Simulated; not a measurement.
Single-point calculation, with input and output: SnH3

- system: SnH3, multiplicity 2
- method: r2SCAN/def2-SVP, UKS, core potentials def2-SVP

The geometry was optimised with r2SCAN/def2-SVP.

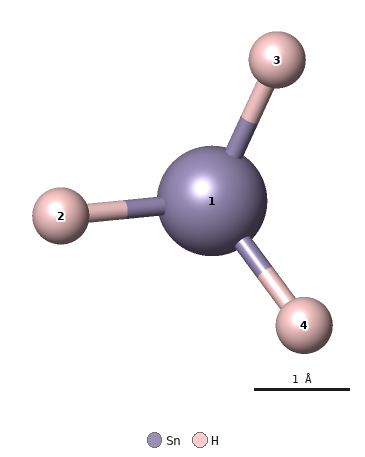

*The structure as given in the input (ball-and-stick view, seen on its broad side; atoms are numbered from 1 in the order of the input). Sticks mark near contacts.*

Summary:

```json
{"quantity": "outcome", "value": "converged"}
{"quantity": "total energy", "value": "−216.108385 hartree"}
{"quantity": "basis functions", "value": "41"}
{"quantity": "⟨S²⟩", "value": "0.752"}
{"quantity": "SCF solution under orbital rotations", "value": "stable"}
{"quantity": "hardware", "value": "1 thread of Arm Neoverse V2, 24 GiB of memory available, shared host"}
{"quantity": "wall time", "value": "1.8 s"}
{"quantity": "peak memory", "value": "0.11 GiB"}
```

Input:
```yaml
crystal:
  periodic: [false, false, false]
  atoms:
    - {symbol: Sn, position_ang: [0.815986, -1.084007, 0.897736]}
    - {symbol: H, position_ang: [2.481495, -1.520947, 0.855788]}
    - {symbol: H, position_ang: [-0.147124, -2.473618, 0.568245]}
    - {symbol: H, position_ang: [0.424542, -0.476229, 2.461231]}
basis:
  gaussian: {orbitals: def2-SVP}
magnetization: {spin_polarized: true, initial_magnetization: 1}
hamiltonian: {xc: {name: r2SCAN}}
```

Run as:
```bash
dft run in.yaml --threads 1 --pin off --max-ram 3480MiB --events-out events.jsonl --progress --plain --runs-dir runs
```

Output:
```
Functional definition: r2SCAN
  name "r2SCAN"
  parameter k0 = 0.174
  parameter k1 = 0.065
  parameter a1 = 4.9479
  exchange = r2scan_x(k0 = k0, k1 = k1, a1 = a1)
  correlation = r2scan_c
465 factors; their error is unknown
mean field evaluation 1: about -5880.2307 eV, gradient 6.8e0 eV
mean field evaluation 2: about -5880.4634 eV, gradient 4.4e0 eV
mean field evaluation 4: about -5880.6128 eV, gradient 1.5e-1 eV
mean field evaluation 8: about -5880.6087 eV, gradient 1.4e-2 eV
mean field evaluation 16: about -5880.6087 eV, gradient 6.0e-6 eV
mean field -5880.60873183 eV, -216.1083848751 hartree, gradient 6.0e-6 eV, S^2 0.752072; 0 other end points of the search recorded, 0 dependent functions left out
reference -5880.60874406 eV, -216.1083853246 hartree; 13, 12 occupied and 28, 29 virtual orbitals, 465 factors
Total energy: -5880.60874406 eV, -216.1083853246 hartree
```
